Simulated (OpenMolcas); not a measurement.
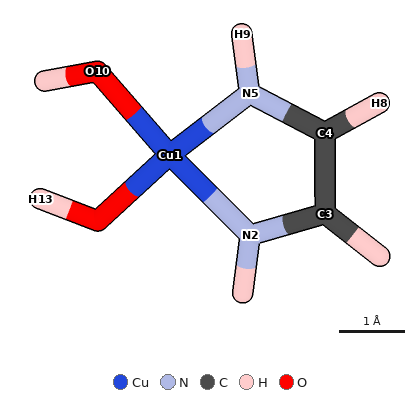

The input geometry (stick view, seen at a tilt; atoms are numbered from 1 in the order of the input). Sticks mark near contacts.

## Excited-state calculation of C2H6CuN2O2

C2H6CuN2O2 (Cu(dadH)(OH)2), multiplicity 2, set up with CASPT2/ANO-RCC-VDZ, DKH2 (OpenMolcas 26.06).

The geometry comes from this level: GFN2-xTB.

Input
```
&gateway
coord=coord.xyz
basis=ANO-RCC-VDZ
group=NoSym
ricd
&seward
&rasscf
fileorb=$CurrDir/step2.RasOrb
spin=2
nactel=9 0 0
inactive=34
ras2=98
ciroot=5 5 1
orblisting=Nothing
&caspt2
multistate=all
```

File coord.xyz
```
13

Cu    -0.560850    -0.565560    -0.004860
N      1.218980    -0.496340     0.070420
C      1.706610     0.740000     0.047270
C      0.725160     1.713080    -0.033280
N     -0.506470     1.214450    -0.067370
H      1.842340    -1.289110     0.127630
H      2.768170     0.930610     0.088640
H      0.906580     2.776550    -0.066290
H     -1.304490     1.831050    -0.125720
O     -2.294480    -0.495670    -0.083840
H     -2.678060    -1.369210    -0.202280
O     -0.477610    -2.298630     0.064210
H     -1.345900    -2.691240     0.185490
```

Machine: 1 thread of Arm Neoverse V2, 24 GiB of memory available, shared host.

Launch command:
```bash
export MOLCAS_MEM=1860
pymolcas step9.inp > step9.log
```

Log
```
--- Start Module: gateway ---

                                              &GATEWAY

                       available to each process: 1.9 GB of memory, 1 thread

++    Symmetry information:
      ---------------------

                    Character Table for C1

                             E
                    a        1  x, y, xy, Rz, z, xz, Ry, yz, Rx, I
--

++    Basis set information:
      ----------------------

      Basis set label: CU.ANO-RCC...5S4P2D.

      Electronic valence basis set:
      ------------------
      Associated Effective Charge  29.000000 au
      Associated Actual Charge     29.000000 au
      Nuclear Model: Point charge

      Shell  nPrim  nBasis  Cartesian Spherical Contaminant
         s      21       5        X
         p      15       4        X
         d      10       2                 X

      Basis set label: N.ANO-RCC...3S2P.

      Electronic valence basis set:
      ------------------
      Associated Effective Charge   7.000000 au
      Associated Actual Charge      7.000000 au
      Nuclear Model: Point charge

      Shell  nPrim  nBasis  Cartesian Spherical Contaminant
         s      14       3        X
         p       9       2        X

      Basis set label: C.ANO-RCC...3S2P.

      Electronic valence basis set:
      ------------------
      Associated Effective Charge   6.000000 au
      Associated Actual Charge      6.000000 au
      Nuclear Model: Point charge

      Shell  nPrim  nBasis  Cartesian Spherical Contaminant
         s      14       3        X
         p       9       2        X

      Basis set label: N.ANO-RCC...3S2P.

      Electronic valence basis set:
      ------------------
      Associated Effective Charge   7.000000 au
      Associated Actual Charge      7.000000 au
      Nuclear Model: Point charge

      Shell  nPrim  nBasis  Cartesian Spherical Contaminant
         s      14       3        X
         p       9       2        X

      Basis set label: H.ANO-RCC...2S.

      Electronic valence basis set:
      ------------------
      Associated Effective Charge   1.000000 au
      Associated Actual Charge      1.000000 au
      Nuclear Model: Point charge

      Shell  nPrim  nBasis  Cartesian Spherical Contaminant
         s       8       2        X

      Basis set label: O.ANO-RCC...3S2P.

      Electronic valence basis set:
      ------------------
      Associated Effective Charge   8.000000 au
      Associated Actual Charge      8.000000 au
      Nuclear Model: Point charge

      Shell  nPrim  nBasis  Cartesian Spherical Contaminant
         s      14       3        X
         p       9       2        X

      Basis set label: H.ANO-RCC...2S.

      Electronic valence basis set:
      ------------------
      Associated Effective Charge   1.000000 au
      Associated Actual Charge      1.000000 au
      Nuclear Model: Point charge

      Shell  nPrim  nBasis  Cartesian Spherical Contaminant
         s       8       2        X

      Basis set label: O.ANO-RCC...3S2P.

      Electronic valence basis set:
      ------------------
      Associated Effective Charge   8.000000 au
      Associated Actual Charge      8.000000 au
      Nuclear Model: Point charge

      Shell  nPrim  nBasis  Cartesian Spherical Contaminant
         s      14       3        X
         p       9       2        X

      Basis set label: H.ANO-RCC...2S.

      Electronic valence basis set:
      ------------------
      Associated Effective Charge   1.000000 au
      Associated Actual Charge      1.000000 au
      Nuclear Model: Point charge

      Shell  nPrim  nBasis  Cartesian Spherical Contaminant
         s       8       2        X
--

++    Molecular structure info:
      -------------------------

                    ************************************************
                    **** Cartesian Coordinates / bohr, angstrom ****
                    ************************************************

     Center  Label                x              y              z                     x              y              z
        1      CU1             -1.059853      -1.068754      -0.009184             -0.560850      -0.565560      -0.004860
        2      N2               2.303538      -0.937947       0.133075              1.218980      -0.496340       0.070420
        3      C3               3.225026       1.398397       0.089327              1.706610       0.740000       0.047270
        4      C4               1.370354       3.237252      -0.062890              0.725160       1.713080      -0.033280
        5      N5              -0.957090       2.294978      -0.127311             -0.506470       1.214450      -0.067370
        6      H6               3.481518      -2.436065       0.241186              1.842340      -1.289110       0.127630
        7      H7               5.231083       1.758598       0.167505              2.768170       0.930610       0.088640
        8      H8               1.713188       5.246919      -0.125270              0.906580       2.776550      -0.066290
        9      H9              -2.465129       3.460183      -0.237576             -1.304490       1.831050      -0.125720
       10      O10             -4.335939      -0.936681      -0.158435             -2.294480      -0.495670      -0.083840
       11      H11             -5.060800      -2.587432      -0.382254             -2.678060      -1.369210      -0.202280
       12      O12             -0.902552      -4.343781       0.121339             -0.477610      -2.298630       0.064210
       13      H13             -2.543382      -5.085707       0.350525             -1.345900      -2.691240       0.185490

                    ***************************************
                    *    InterNuclear Distances / bohr    *
                    ***************************************

               1 CU1           2 N2            3 C3            4 C4            5 N5            6 H6
    1 CU1      0.000000
    2 N2       3.368939        0.000000
    3 C3       4.945374        2.511883        0.000000
    4 C4       4.944742        4.282700        2.616174        0.000000
    5 N5       3.367373        4.599054        4.282625        2.511777        0.000000
    6 H6       4.749345        1.908843        3.846030        6.061023        6.497676        0.000000
    7 H7       6.899349        3.980334        2.039638        4.140620        6.218368        4.545504
    8 H8       6.898620        6.218345        4.140389        2.039654        3.980495        7.892371
    9 H9       4.747445        6.497778        6.060997        3.845925        1.908938        8.387941
   10 O10      3.282142        6.645874        7.917206        7.070546        4.675597        7.969974
   11 H11      4.295712        7.564380        9.206744        8.682665        6.383053        8.566375
   12 O12      3.281400        4.677485        7.071813        7.916572        6.643638        4.782658
   13 H13      4.297227        6.383090        8.682532        9.206513        7.564334        6.582703

               7 H7            8 H8            9 H9           10 O10          11 H11          12 O12
    7 H7       0.000000
    8 H8       4.962831        0.000000
    9 H9       7.892475        4.545698        0.000000
   10 O10      9.944781        8.650430        4.778975        0.000000
   11 H11     11.185395       10.360020        6.582711        1.816727        0.000000
   12 O12      8.652320        9.944066        7.966952        4.845075        4.541959        0.000000
   13 H13     10.359552       11.185165        8.566459        4.548265        3.621565        1.815297

              13 H13
   13 H13      0.000000

                    *******************************************
                    *    InterNuclear Distances / angstrom    *
                    *******************************************

               1 CU1           2 N2            3 C3            4 C4            5 N5            6 H6
    1 CU1      0.000000
    2 N2       1.782766        0.000000
    3 C3       2.616979        1.329231        0.000000
    4 C4       2.616645        2.266307        1.384419        0.000000
    5 N5       1.781937        2.433714        2.266267        1.329175        0.000000
    6 H6       2.513245        1.010116        2.035232        3.207355        3.438422        0.000000
    7 H7       3.650978        2.106302        1.079330        2.191122        3.290619        2.405377
    8 H8       3.650592        3.290607        2.191000        1.079338        2.106387        4.176463
    9 H9       2.512239        3.438476        3.207341        2.035176        1.010166        4.438707
   10 O10      1.736835        3.516845        4.189605        3.741572        2.474219        4.217528
   11 H11      2.273193        4.002897        4.871999        4.594669        3.377766        4.533131
   12 O12      1.736442        2.475218        3.742242        4.189269        3.515662        2.530874
   13 H13      2.273995        3.377786        4.594598        4.871877        4.002873        3.483417

               7 H7            8 H8            9 H9           10 O10          11 H11          12 O12
    7 H7       0.000000
    8 H8       2.626217        0.000000
    9 H9       4.176518        2.405480        0.000000
   10 O10      5.262552        4.577610        2.528925        0.000000
   11 H11      5.919056        5.482286        3.483421        0.961371        0.000000
   12 O12      4.578611        5.262173        4.215929        2.563903        2.403501        0.000000
   13 H13      5.482039        5.918935        4.533175        2.406838        1.916450        0.960614

              13 H13
   13 H13      0.000000

                    **************************************
                    *    Valence Bond Angles / degree    *
                    **************************************
                          Atom centers                 Phi
                      3 C3       2 N2       6 H6       120.30
                      2 N2       3 C3       4 C4       113.25
                      2 N2       3 C3       7 H7       121.63
                      4 C4       3 C3       7 H7       125.12
                      3 C3       4 C4       5 N5       113.25
                      3 C3       4 C4       8 H8       125.11
                      5 N5       4 C4       8 H8       121.64
                      4 C4       5 N5       9 H9       120.30

           ***************************************************************
           *              Valence Dihedral Angles / degree               *
           ***************************************************************
                    Atom centers                       Phi1     Phi2     Theta
           6 H6       2 N2       3 C3       7 H7        120.30   121.63    -0.02
           4 C4       3 C3       2 N2       6 H6        113.25   120.30   179.98
           2 N2       3 C3       4 C4       5 N5        113.25   113.25     0.18
           2 N2       3 C3       4 C4       8 H8        113.25   125.11  -179.86
           7 H7       3 C3       4 C4       8 H8        125.12   125.11     0.14
           5 N5       4 C4       3 C3       7 H7        113.25   125.12  -179.83
           3 C3       4 C4       5 N5       9 H9        113.25   120.30   179.98
           8 H8       4 C4       5 N5       9 H9        121.64   120.30     0.01
--

            Nuclear Potential Energy            582.82074793 au

--- Stop Module: gateway /rc=_RC_ALL_IS_WELL_ ---
--- Module gateway spent 1 second ---

--- Start Module: seward ---

                                              &SEWARD

                       available to each process: 1.9 GB of memory, 1 thread

               SEWARD will generate:
                  Multipole Moment integrals up to order  2
                  Kinetic Energy integrals
                  Nuclear Attraction integrals (point charge)
                  One-Electron Hamiltonian integrals
                  Velocity integrals
                  Relativistic Douglas-Kroll-Hess integrals:
                    - Parametrization         : EXP
                    - DKH order of Hamiltonian: 2
                    - DKH order of Properties : 0
                         - multipole moment operators
                         - electric potential operators
                         - contact operators
                  Orbital angular momentum around ( -0.4977  -0.5016  -0.0050 )
                  Velocity quadrupole around ( -0.4977  -0.5016  -0.0050 )
                  Atomic mean-field integrals
                  RI decomposed two-electron repulsion integrals stored Cholesky style
                   - acCD auxiliary basis
                   - CD Threshold:   1.00E-04

                   Integrals are discarded if absolute value <: 1.00E-14
                   Integral cutoff threshold is set to       <: 1.00E-16

            Nuclear Potential Energy            582.82074793 au

      Basis set specifications :
      Symmetry species         a
      Basis functions           93

--- Stop Module: seward /rc=_RC_ALL_IS_WELL_ ---
--- Module seward spent 2 seconds ---

--- Start Module: rasscf ---

                                              &RASSCF

                       available to each process: 1.9 GB of memory, 1 thread

 ****************** ERROR *******************
 ###############################################################################
 ###    ERROR: Erroneous nr of orbitals.                                     ###
 ###############################################################################
 Inappropriate nr of orbitals. One or more of
 these orbital counts is wrong or too large.
  Negative values.
    All orbitals:  93
          Frozen:   0
        Inactive:  34
          Active:  98
           RAS-1:   0
           RAS-2:  98
           RAS-3:   0
       Secondary: -39
         Deleted:   0
 Basis functions:  93
  Have you used a too small basis set?
 ********************************************
--- Stop Module: rasscf /rc=_RC_INPUT_ERROR_ ---

.####################.
.# User input error #.
.####################.

    Timing: Wall=4.04 User=3.64 System=0.39
```

What the run reported

| quantity | value |
| --- | --- |
| outcome | refused by the program |
| basis functions | 93 |

What went wrong

Some settings of this run were drawn to be unusual or wrong (dras set to 93 (from default)). The program refused the input.

Run time: the OpenMolcas run behind this (13 atoms in its input) lasted 4.2 s of wall time on one thread of Arm Neoverse V2. The machine was shared, so the time is rough.
